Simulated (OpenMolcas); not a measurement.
## Single-point calculation of NiH11O6 (charge +1) (part 1 of 3)

NiH11O6, charge +1, SMILES [OH][Ni+](<-[OH2])(<-[OH2])(<-[OH2])(<-[OH2])<-[OH2], computed with CASPT2/ANO-RCC-VDZ, DKH2 (OpenMolcas 26.06).

The geometry is that of the parent species in another charge or spin state. The geometry comes from this level: GFN2-xTB.

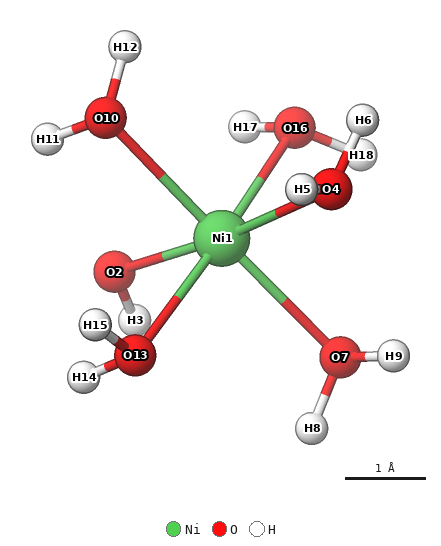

**Figure 1.** The structure as given in the input (ball-and-stick view, seen at a tilt; atoms are numbered from 1 in the order of the input). Sticks mark near contacts.

Input file:
```
&GATEWAY
  Coord=mol.xyz
  Basis=ANO-RCC-VDZ
  Group=NoSym
  RICD

&SEWARD

&RASSCF
  FileOrb=$CurrDir/step2.RasOrb
  Spin=1
  Nactel=12 0 0
  Inactive=37
  Ras2=7
  OrbListing=Nothing
  OrbAppear=Compact

&CASPT2
  IPEA=0
  Imaginary=0.1
```

File mol.xyz:
```
18

Ni     0.029000     0.001000     0.044790
O     -0.177500     0.040270     2.003730
H      0.606580    -0.114740     2.534120
O      0.053340    -0.036730    -2.157830
H     -0.417610     0.685130    -2.585300
H     -0.280770    -0.858130    -2.531670
O      2.186620    -0.021700    -0.102990
H      2.600690     0.703340     0.378360
H      2.419770     0.090340    -1.032380
O     -2.158990     0.085820     0.060490
H     -2.285760     0.236650     1.008780
H     -2.575200    -0.760380    -0.136000
O      0.072670     2.176280     0.230170
H      0.027630     2.239050     1.197170
H     -0.717350     2.611090    -0.108430
O     -0.011830    -2.173700     0.142220
H     -0.230810    -2.348520     1.068340
H      0.859540    -2.555060    -0.013600
```

Run as:
```bash
export MOLCAS_MEM=1860
pymolcas step7.inp > step7.log
```

What the program printed:
```
--- Start Module: gateway ---

                                              &GATEWAY

                       available to each process: 1.9 GB of memory, 1 thread

++    Symmetry information:
      ---------------------

                    Character Table for C1

                             E
                    a        1  x, y, xy, Rz, z, xz, Ry, yz, Rx, I
--

++    Basis set information:
      ----------------------

      Basis set label: NI.ANO-RCC...5S4P2D.

      Electronic valence basis set:
      ------------------
      Associated Effective Charge  28.000000 au
      Associated Actual Charge     28.000000 au
      Nuclear Model: Point charge

      Shell  nPrim  nBasis  Cartesian Spherical Contaminant
         s      21       5        X
         p      15       4        X
         d      10       2                 X

      Basis set label: O.ANO-RCC...3S2P.

      Electronic valence basis set:
      ------------------
      Associated Effective Charge   8.000000 au
      Associated Actual Charge      8.000000 au
      Nuclear Model: Point charge

      Shell  nPrim  nBasis  Cartesian Spherical Contaminant
         s      14       3        X
         p       9       2        X

      Basis set label: H.ANO-RCC...2S.

      Electronic valence basis set:
      ------------------
      Associated Effective Charge   1.000000 au
      Associated Actual Charge      1.000000 au
      Nuclear Model: Point charge

      Shell  nPrim  nBasis  Cartesian Spherical Contaminant
         s       8       2        X

      Basis set label: O.ANO-RCC...3S2P.

      Electronic valence basis set:
      ------------------
      Associated Effective Charge   8.000000 au
      Associated Actual Charge      8.000000 au
      Nuclear Model: Point charge

      Shell  nPrim  nBasis  Cartesian Spherical Contaminant
         s      14       3        X
         p       9       2        X

      Basis set label: H.ANO-RCC...2S.

      Electronic valence basis set:
      ------------------
      Associated Effective Charge   1.000000 au
      Associated Actual Charge      1.000000 au
      Nuclear Model: Point charge

      Shell  nPrim  nBasis  Cartesian Spherical Contaminant
         s       8       2        X

      Basis set label: O.ANO-RCC...3S2P.

      Electronic valence basis set:
      ------------------
      Associated Effective Charge   8.000000 au
      Associated Actual Charge      8.000000 au
      Nuclear Model: Point charge

      Shell  nPrim  nBasis  Cartesian Spherical Contaminant
         s      14       3        X
         p       9       2        X

      Basis set label: H.ANO-RCC...2S.

      Electronic valence basis set:
      ------------------
      Associated Effective Charge   1.000000 au
      Associated Actual Charge      1.000000 au
      Nuclear Model: Point charge

      Shell  nPrim  nBasis  Cartesian Spherical Contaminant
         s       8       2        X

      Basis set label: O.ANO-RCC...3S2P.

      Electronic valence basis set:
      ------------------
      Associated Effective Charge   8.000000 au
      Associated Actual Charge      8.000000 au
      Nuclear Model: Point charge

      Shell  nPrim  nBasis  Cartesian Spherical Contaminant
         s      14       3        X
         p       9       2        X

      Basis set label: H.ANO-RCC...2S.

      Electronic valence basis set:
      ------------------
      Associated Effective Charge   1.000000 au
      Associated Actual Charge      1.000000 au
      Nuclear Model: Point charge

      Shell  nPrim  nBasis  Cartesian Spherical Contaminant
         s       8       2        X

      Basis set label: O.ANO-RCC...3S2P.

      Electronic valence basis set:
      ------------------
      Associated Effective Charge   8.000000 au
      Associated Actual Charge      8.000000 au
      Nuclear Model: Point charge

      Shell  nPrim  nBasis  Cartesian Spherical Contaminant
         s      14       3        X
         p       9       2        X

      Basis set label: H.ANO-RCC...2S.

      Electronic valence basis set:
      ------------------
      Associated Effective Charge   1.000000 au
      Associated Actual Charge      1.000000 au
      Nuclear Model: Point charge

      Shell  nPrim  nBasis  Cartesian Spherical Contaminant
         s       8       2        X

      Basis set label: O.ANO-RCC...3S2P.

      Electronic valence basis set:
      ------------------
      Associated Effective Charge   8.000000 au
      Associated Actual Charge      8.000000 au
      Nuclear Model: Point charge

      Shell  nPrim  nBasis  Cartesian Spherical Contaminant
         s      14       3        X
         p       9       2        X

      Basis set label: H.ANO-RCC...2S.

      Electronic valence basis set:
      ------------------
      Associated Effective Charge   1.000000 au
      Associated Actual Charge      1.000000 au
      Nuclear Model: Point charge

      Shell  nPrim  nBasis  Cartesian Spherical Contaminant
         s       8       2        X
--

++    Molecular structure info:
      -------------------------

                    ************************************************
                    **** Cartesian Coordinates / bohr, angstrom ****
                    ************************************************

     Center  Label                x              y              z                     x              y              z
        1      NI1              0.054802       0.001890       0.084641              0.029000       0.001000       0.044790
        2      O2              -0.335426       0.076099       3.786501             -0.177500       0.040270       2.003730
        3      H3               1.146270      -0.216827       4.788793              0.606580      -0.114740       2.534120
        4      O4               0.100798      -0.069410      -4.077708              0.053340      -0.036730      -2.157830
        5      H5              -0.789169       1.294708      -4.885509             -0.417610       0.685130      -2.585300
        6      H6              -0.530578      -1.621631      -4.784163             -0.280770      -0.858130      -2.531670
        7      O7               4.132113      -0.041007      -0.194623              2.186620      -0.021700      -0.102990
        8      H8               4.914592       1.329120       0.714997              2.600690       0.703340       0.378360
        9      H9               4.572703       0.170718      -1.950915              2.419770       0.090340      -1.032380
       10      O10             -4.079900       0.162176       0.114310             -2.158990       0.085820       0.060490
       11      H11             -4.319460       0.447204       1.906318             -2.285760       0.236650       1.008780
       12      H12             -4.866423      -1.436910      -0.257003             -2.575200      -0.760380      -0.136000
       13      O13              0.137326       4.112573       0.434958              0.072670       2.176280       0.230170
       14      H14              0.052213       4.231191       2.262323              0.027630       2.239050       1.197170
       15      H15             -1.355595       4.934245      -0.204903             -0.717350       2.611090      -0.108430
       16      O16             -0.022355      -4.107698       0.268757             -0.011830      -2.173700       0.142220
       17      H17             -0.436168      -4.438060       2.018870             -0.230810      -2.348520       1.068340
       18      H18              1.624295      -4.828364      -0.025700              0.859540      -2.555060      -0.013600

                    *************************************************
                    **** InterNuclear Distances / bohr, angstrom ****
                    *************************************************

     Atom centers         bohr        angstrom
    3 H3        2 O2      1.812683        0.959230
    5 H5        4 O4      1.818076        0.962084
    6 H6        4 O4      1.818545        0.962332
   15 H15      13 O13     1.820270        0.963245
   12 H12      10 O10     1.820321        0.963272
    8 H8        7 O7      1.821244        0.963761
   18 H18      16 O16     1.821407        0.963847
    9 H9        7 O7      1.823050        0.964716
   17 H17      16 O16     1.828463        0.967581
   11 H11      10 O10     1.830280        0.968542
   14 H14      13 O13     1.833188        0.970081
   12 H12      11 H11     2.920447        1.545434
   15 H15      14 H14     2.926331        1.548548
    9 H9        8 H8      2.926751        1.548770
   18 H18      17 H17     2.928841        1.549876
    6 H6        5 H5      2.929534        1.550243
    2 O2        1 NI1     3.723111        1.970185
    7 O7        1 NI1     4.087088        2.162794
   16 O16       1 NI1     4.114433        2.177264
   13 O13       1 NI1     4.126409        2.183602
   10 O10       1 NI1     4.137914        2.189690
    4 O4        1 NI1     4.163213        2.203078
   11 H11       2 O2      4.421010        2.339498
   14 H14       2 O2      4.442766        2.351011
   14 H14       1 NI1     4.757026        2.517310
   11 H11       1 NI1     4.759305        2.518516
    3 H3        1 NI1     4.834065        2.558077
   17 H17       2 O2      4.848948        2.565953
   17 H17       1 NI1     4.867797        2.575927
    9 H9        4 O4      4.957705        2.623504
    9 H9        1 NI1     4.958167        2.623749
    8 H8        1 NI1     5.077051        2.686660
   18 H18       1 NI1     5.080042        2.688243
   15 H15       1 NI1     5.138208        2.719023
   12 H12       1 NI1     5.138611        2.719236
    6 H6        1 NI1     5.165631        2.733534
    5 H5        1 NI1     5.204426        2.754064
   14 H14       3 H3      5.231145        2.768203
   10 O10       2 O2      5.245329        2.775709
   13 O13       2 O2      5.267775        2.787587
   17 H17       3 H3      5.291066        2.799912
   18 H18       7 O7      5.407076        2.861301
   16 O16       2 O2      5.475098        2.897297
   15 H15      10 O10     5.504214        2.912705
   13 O13       8 H8      5.536091        2.929573
   16 O16      12 H12     5.556484        2.940365
    7 O7        4 O4      5.597379        2.962006
   16 O16       6 H6      5.654274        2.992113
--

            Nuclear Potential Energy            673.89509237 au

--- Stop Module: gateway /rc=_RC_ALL_IS_WELL_ ---
--- Module gateway spent 3 seconds ---

--- Start Module: seward ---

                                              &SEWARD

                       available to each process: 1.9 GB of memory, 1 thread

               SEWARD will generate:
                  Multipole Moment integrals up to order  2
                  Kinetic Energy integrals
                  Nuclear Attraction integrals (point charge)
                  One-Electron Hamiltonian integrals
                  Velocity integrals
                  Relativistic Douglas-Kroll-Hess integrals:
                    - Parametrization         : EXP
                    - DKH order of Hamiltonian: 2
                    - DKH order of Properties : 0
                         - multipole moment operators
                         - electric potential operators
                         - contact operators
                  Orbital angular momentum around (  0.0128   0.0127   0.0594 )
                  Velocity quadrupole around (  0.0128   0.0127   0.0594 )
                  Atomic mean-field integrals
                  RI decomposed two-electron repulsion integrals stored Cholesky style
                   - acCD auxiliary basis
                   - CD Threshold:   1.00E-04

                   Integrals are discarded if absolute value <: 1.00E-14
                   Integral cutoff threshold is set to       <: 1.00E-16

            Nuclear Potential Energy            673.89509237 au

      Basis set specifications :
      Symmetry species         a
      Basis functions          103

--- Stop Module: seward /rc=_RC_ALL_IS_WELL_ ---
--- Module seward spent 4 seconds ---

--- Start Module: rasscf ---

                                              &RASSCF

                       available to each process: 1.9 GB of memory, 1 thread

      Header of the ONEINT file:
      --------------------------

      OrdInt status: non-squared

      Cartesian coordinates in angstrom:
      -----------------------------------------------------
      No.  Label        X            Y            Z
      -----------------------------------------------------
       1   NI1        0.02900000   0.00100000   0.04479000
       2   O2        -0.17750000   0.04027000   2.00373000
       3   H3         0.60658000  -0.11474000   2.53412000
       4   O4         0.05334000  -0.03673000  -2.15783000
       5   H5        -0.41761000   0.68513000  -2.58530000
       6   H6        -0.28077000  -0.85813000  -2.53167000
       7   O7         2.18662000  -0.02170000  -0.10299000
       8   H8         2.60069000   0.70334000   0.37836000
       9   H9         2.41977000   0.09034000  -1.03238000
      10   O10       -2.15899000   0.08582000   0.06049000
      11   H11       -2.28576000   0.23665000   1.00878000
      12   H12       -2.57520000  -0.76038000  -0.13600000
      13   O13        0.07267000   2.17628000   0.23017000
      14   H14        0.02763000   2.23905000   1.19717000
      15   H15       -0.71735000   2.61109000  -0.10843000
      16   O16       -0.01183000  -2.17370000   0.14222000
      17   H17       -0.23081000  -2.34852000   1.06834000
      18   H18        0.85954000  -2.55506000  -0.01360000
      -----------------------------------------------------
      Nuclear repulsion energy =  673.89509237

++    Wave function specifications:
      -----------------------------

      Number of closed shell electrons          74
      Number of electrons in active shells      12
      Max number of holes in RAS1 space          0
      Max nr of electrons in RAS3 space          0
      Number of inactive orbitals               37
      Number of active orbitals                  7
      Number of secondary orbitals              59
      Spin quantum number                      0.0
      State symmetry                             1
--

++    Orbital specifications:
      -----------------------

      Symmetry species                           1
                                                 a
      Frozen orbitals                            0
      Inactive orbitals                         37
      Active orbitals                            7
      RAS1 orbitals                              0
      RAS2 orbitals                              7
      RAS3 orbitals                              0
      Secondary orbitals                        59
      Deleted orbitals                           0
      Number of basis functions                103
--

++    CI expansion specifications:
      ----------------------------

      Number of CSFs                            28
      Number of spin combinations               28
      Number of determinants                    49
      Number of root(s) required                 1
      Root chosen for geometry opt.              1
      CI root used                               1

      highest root included in the CI            1
      max. size of the explicit Hamiltonian     28
--

++    Optimization specifications:
      ----------------------------

      RASSCF algorithm: LK RI/DF
      Maximum number of macro iterations       200
      Maximum number of SX iterations          100
      Threshold for RASSCF energy            1.000E-08
      Threshold for max MO rotation          1.000E-01
      Threshold for max BLB element          1.000E-04
      Level shift parameter                  5.000E-01
      Make Quasi-Newton update
--

      The MO-coefficients are taken from the file:
      step2.RasOrb
      Title: RASSCF average (pseudo-natural) orbitals

      Total molecular charge    1.00

      ************************************************************************************************************************
      *                                            Wave function control section                                             *
      ************************************************************************************************************************

                                         RASSCF iterations: Energy and convergence statistics
                                         ----------------------------------------------------
```

Cost: the OpenMolcas run behind this (18 atoms in its input) took 32 s of wall time on one thread of Intel Xeon Platinum 8259CL (Skylake/Cascade Lake). The host was shared with other jobs.
